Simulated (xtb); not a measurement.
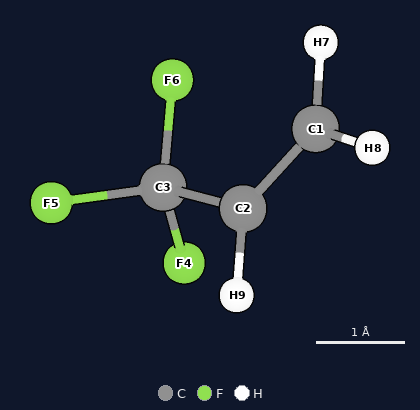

The input geometry (ball-and-stick view, seen at a tilt; atoms are numbered from 1 in the order of the input). Bond lengths as drawn: C–C 1.32 to 1.49 Å, C–F 1.34 Å and C–H 1.08 Å.

# Geometry relaxation, with input and output: C3H3F3 (part 1 of 3)

- system: C3H3F3
- method: GFN2-xTB (xtb 6.7.1)

The geometry comes from this level: PBE0-D4/def2-TZVP.

The program's output
```
* xtb version 6.7.1
   ID    Z sym.   atoms
    1    6 C      1-3
    2    9 F      4-6
    3    1 H      7-9

           -------------------------------------------------
          |                Calculation Setup                |
           -------------------------------------------------

          program call               : xtb --ohess vtight --gfn 2 -- geom.xyz
          coordinate file            : geom.xyz
          omp threads                :                     1

           -------------------------------------------------
          |                 G F N 2 - x T B                 |
           -------------------------------------------------

      * Hamiltonian:
        H0-scaling (s, p, d)           1.850000    2.230000    2.230000
        zeta-weighting                 0.500000
      * Dispersion:
        s8                             2.700000
        a1                             0.520000
        a2                             5.000000
        s9                             5.000000
      * Repulsion:
        kExp                           1.500000    1.000000
        rExp                           1.000000
      * Coulomb:
        alpha                          2.000000
        third order                    shell-resolved
        anisotropic                    true
        a3                             3.000000
        a5                             4.000000
        cn-shift                       1.200000
        cn-exp                         4.000000
        max-rad                        5.000000

          ...................................................
          :                      SETUP                      :
          :.................................................:
          :  # basis functions                  27          :
          :  # atomic orbitals                  27          :
          :  # shells                           15          :
          :  # electrons                        36          :
          :  max. iterations                   250          :
          :  Hamiltonian                  GFN2-xTB          :
          :  restarted?                      false          :
          :  GBSA solvation                  false          :
          :  PC potential                    false          :
          :  electronic temp.          300.0000000     K    :
          :  accuracy                    1.0000000          :
          :  -> integral cutoff          0.2500000E+02      :
          :  -> integral neglect         0.1000000E-07      :
          :  -> SCF convergence          0.1000000E-05 Eh   :
          :  -> wf. convergence          0.1000000E-03 e    :
          :  Broyden damping             0.4000000          :
          :  net charge                          0          :
          :  unpaired electrons                  0          :
          ...................................................

 iter      E             dE          RMSdq      gap      omega  full diag
   1    -22.2195511 -0.222196E+02  0.518E+00    5.56       0.0  T
   2    -22.2734368 -0.538856E-01  0.296E+00    5.55       1.0  T
   3    -22.2748748 -0.143805E-02  0.136E+00    5.52       1.0  T
   4    -22.2753019 -0.427135E-03  0.408E-01    5.53       1.0  T
   5    -22.2762564 -0.954431E-03  0.930E-02    5.51       1.0  T
   6    -22.2762852 -0.288689E-04  0.438E-02    5.51       1.0  T
   7    -22.2762880 -0.280054E-05  0.823E-03    5.51       4.1  T
   8    -22.2762881 -0.252956E-07  0.185E-03    5.51      18.0  T
   9    -22.2762881 -0.203347E-07  0.367E-04    5.51      90.8  T
  10    -22.2762881 -0.902460E-10  0.950E-05    5.51     351.0  T

   *** convergence criteria satisfied after 10 iterations ***

         #    Occupation            Energy/Eh            Energy/eV
      -------------------------------------------------------------
         1        2.0000           -0.8816436             -23.9907
       ...           ...                  ...                  ...
        12        2.0000           -0.5383516             -14.6493
        13        2.0000           -0.5366833             -14.6039
        14        2.0000           -0.5349071             -14.5556
        15        2.0000           -0.5340505             -14.5323
        16        2.0000           -0.5100489             -13.8791
        17        2.0000           -0.4792014             -13.0397
        18        2.0000           -0.4727696             -12.8647 (HOMO)
        19                         -0.2701909              -7.3523 (LUMO)
        20                          0.0420676               1.1447
        21                          0.0475506               1.2939
        22                          0.0905934               2.4652
        23                          0.1056742               2.8755
       ...                                ...                  ...
        27                          0.5650195              15.3750
      -------------------------------------------------------------
                  HL-Gap            0.2025786 Eh            5.5124 eV
             Fermi-level           -0.3714803 Eh          -10.1085 eV

 SCC (total)                   0 d,  0 h,  0 min,  0.004 sec
 SCC setup                      ...        0 min,  0.000 sec (  1.468%)
 Dispersion                     ...        0 min,  0.000 sec (  0.786%)
 classical contributions        ...        0 min,  0.000 sec (  0.283%)
 integral evaluation            ...        0 min,  0.001 sec ( 15.348%)
 iterations                     ...        0 min,  0.002 sec ( 49.454%)
 molecular gradient             ...        0 min,  0.001 sec ( 30.632%)
 printout                       ...        0 min,  0.000 sec (  1.844%)

         :::::::::::::::::::::::::::::::::::::::::::::::::::::
         ::                     SUMMARY                     ::
         :::::::::::::::::::::::::::::::::::::::::::::::::::::
         :: total energy             -22.121691615782 Eh    ::
         :: gradient norm              0.014535421446 Eh/a0 ::
         :: HOMO-LUMO gap              5.512445007847 eV    ::
         ::.................................................::
         :: SCC energy               -22.276286629661 Eh    ::
         :: -> isotropic ES            0.042966574611 Eh    ::
         :: -> anisotropic ES         -0.000186509600 Eh    ::
         :: -> anisotropic XC         -0.012990733256 Eh    ::
         :: -> dispersion             -0.004128484644 Eh    ::
         :: repulsion energy           0.154595013879 Eh    ::
         :: add. restraining           0.000000000000 Eh    ::
         :: total charge               0.000000000000 e     ::
         :::::::::::::::::::::::::::::::::::::::::::::::::::::

      -----------------------------------------------------------
     |                   =====================                   |
     |                        A N C O P T                        |
     |                   =====================                   |
     |               Approximate Normal Coordinate               |
     |                Rational Function Optimizer                |
      -----------------------------------------------------------
      -----------------------------------------------------------
     |                   =====================                   |
     |                        A N C O P T                        |
     |                   =====================                   |
     |               Approximate Normal Coordinate               |
     |                Rational Function Optimizer                |
      -----------------------------------------------------------

          ...................................................
          :                      SETUP                      :
          :.................................................:
          :   optimization level         verytight          :
          :   max. optcycles                   200          :
          :   ANC micro-cycles                  20          :
          :   degrees of freedom                21          :
          :.................................................:
          :   RF solver                   davidson          :
          :   write xtbopt.log                true          :
          :   linear?                        false          :
          :   energy convergence         0.1000000E-06 Eh   :
          :   grad. convergence          0.2000000E-03 Eh/α :
          :   maxmium RF displ.          1.0000000          :
          :   Hlow (freq-cutoff)         0.1000000E-01      :
          :   Hmax (freq-cutoff)         5.0000000          :
          :   S6 in model hess.         20.0000000          :
          ...................................................

generating ANC from exact Hessian ...
Using Lindh-Hessian (1995)
 Shifting diagonal of input Hessian by    0.0000000000000000
 Lowest  eigenvalues of input Hessian
    0.000000    0.000000    0.000000    0.000000    0.000000    0.000000
    0.010557    0.015039    0.026648    0.041100    0.078108    0.085639
    0.104623    0.115023    0.197439    0.211678    0.270078    0.275647
 Highest eigenvalues
    0.983657    1.312591    1.562864    1.706152    1.777274    1.974449

........................................................................
.............................. CYCLE    1 ..............................
........................................................................

 iter      E             dE          RMSdq      gap      omega  full diag
   1    -22.2762881 -0.222763E+02  0.257E-05    5.51       0.0  T
   2    -22.2762881 -0.292388E-11  0.133E-05    5.51    2498.3  T
   3    -22.2762881 -0.714095E-12  0.917E-06    5.51    3636.2  T
     SCC iter.                  ...        0 min,  0.001 sec
     gradient                   ...        0 min,  0.001 sec
 * total energy  :   -22.1216916 Eh     change       -0.1815437E-10 Eh
   gradient norm :     0.0145353 Eh/α   predicted     0.0000000E+00 (-100.00%)
   displ. norm   :     0.0434119 α      lambda       -0.4320192E-03
   maximum displ.:     0.0217703 α      in ANC's #8, #6, #14, ...

........................................................................
.............................. CYCLE    2 ..............................
........................................................................

 iter      E             dE          RMSdq      gap      omega  full diag
   1    -22.2777777 -0.222778E+02  0.544E-02    5.52       0.0  T
   2    -22.2777807 -0.308623E-05  0.356E-02    5.52       1.0  T
   3    -22.2777803  0.456840E-06  0.140E-02    5.52       2.4  T
   4    -22.2777810 -0.700193E-06  0.847E-03    5.52       3.9  T
   5    -22.2777813 -0.342448E-06  0.254E-03    5.52      13.1  T
   6    -22.2777813 -0.374656E-08  0.307E-04    5.52     108.6  T
   7    -22.2777813 -0.398863E-10  0.135E-04    5.52     247.6  T
     SCC iter.                  ...        0 min,  0.001 sec
     gradient                   ...        0 min,  0.001 sec
 * total energy  :   -22.1219613 Eh     change       -0.2696581E-03 Eh
   gradient norm :     0.0046403 Eh/α   predicted    -0.2164176E-03 ( -19.74%)
   displ. norm   :     0.0152353 α      lambda       -0.4833947E-04
   maximum displ.:     0.0086725 α      in ANC's #7, #14, #8, ...

........................................................................
.............................. CYCLE    3 ..............................
........................................................................

 iter      E             dE          RMSdq      gap      omega  full diag
   1    -22.2781121 -0.222781E+02  0.224E-02    5.53       0.0  T
   2    -22.2781128 -0.668217E-06  0.145E-02    5.53       2.3  T
   3    -22.2781127  0.381947E-07  0.639E-03    5.53       5.2  T
   4    -22.2781128 -0.735883E-07  0.354E-03    5.53       9.4  T
   5    -22.2781129 -0.670225E-07  0.948E-04    5.53      35.2  T
   6    -22.2781129 -0.428418E-09  0.171E-04    5.53     194.4  T
     SCC iter.                  ...        0 min,  0.001 sec
     gradient                   ...        0 min,  0.001 sec
 * total energy  :   -22.1219886 Eh     change       -0.2733382E-04 Eh
   gradient norm :     0.0011540 Eh/α   predicted    -0.2417541E-04 ( -11.55%)
   displ. norm   :     0.0110703 α      lambda       -0.4022742E-05
   maximum displ.:     0.0083222 α      in ANC's #3, #6, #7, ...

........................................................................
.............................. CYCLE    4 ..............................
........................................................................
```

Timing: the xtb run behind this (9 atoms in its input) took 0.19 s of wall time on one thread of Intel Xeon Platinum 8559C (Emerald Rapids). Command: `xtb --ohess vtight --gfn 2 -- geom.xyz | tee geom.out`. The host was shared, so the time is rough.
